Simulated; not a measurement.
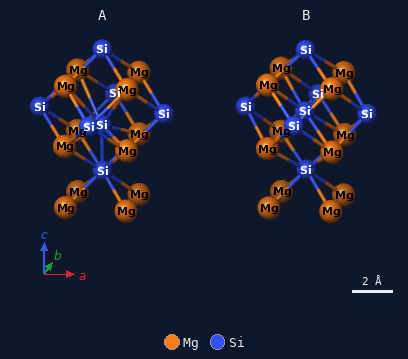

Two geometries of a defect cell of composition Mg$_{64}$Si$_{33}$ (cell charge +1), drawn at one scale. One is the start of a relaxation, the other its converged end. The picture is a ball-and-stick view of the atoms within 5.0 Å of the atom that moves most (axes of the cell of the calculation (origin shifted)), seen slightly off an axis.

All numbers below come from DFT, PBEsol, PAW, plane waves. Settings: plane-wave cutoff 420 eV; k-point mesh 1 × 1 × 1; mesh shifted by (0.25, 0.25, 0.25); collinear spin; atoms relaxed in a fixed cell; force threshold 0.03 eV/Å; at most 80 steps.

**Which geometry has the lower energy?**

Structure B is the relaxed one. The atoms of the start lie slightly off their symmetric places, so part of the fall in energy undoes that. The largest move is that of a Si atom, 0.73 Å along +c. Largest moves by element: Si 0.73 Å, Mg 0.13 Å. The cell doesn't change. Among the contacts that change: Si–Si 2.367 → 3.049 Å, Mg–Si 2.373 → 2.867 Å, Mg–Si 2.383 → 2.828 Å, Mg–Si 3.252 → 2.821 Å. Bond angles that change, for instance: Mg–Si–Mg 141.7° → 111.4°, Mg–Si–Mg 140.4° → 111.2°, Mg–Si–Mg 83.5° → 70.4°. The energy falls by 1.610 eV per cell of the calculation in 6 accepted moves (7 points after the start). Largest force component: 2.9 eV/Å at the start, 0.012 eV/Å at the end. The line search rejected the trial step at point 4 of the run.

Limits of the set-up: the cell is charged, on a uniform background, and energies carry no finite-size correction.

Time and hardware: the PBEsol relaxation behind this (97 atoms in its input) needed 28 s of wall time on one NVIDIA H100 GPU, with 4 threads of AMD EPYC 7R13. Command: `dft run in.yaml --threads 4 --pin off --max-ram 61750MiB --runs-dir r --events-out ev --progress --plain --backend cuda --devices 0, --max-vram 37GiB`. The host was shared, so the time is rough. The program was a development build.
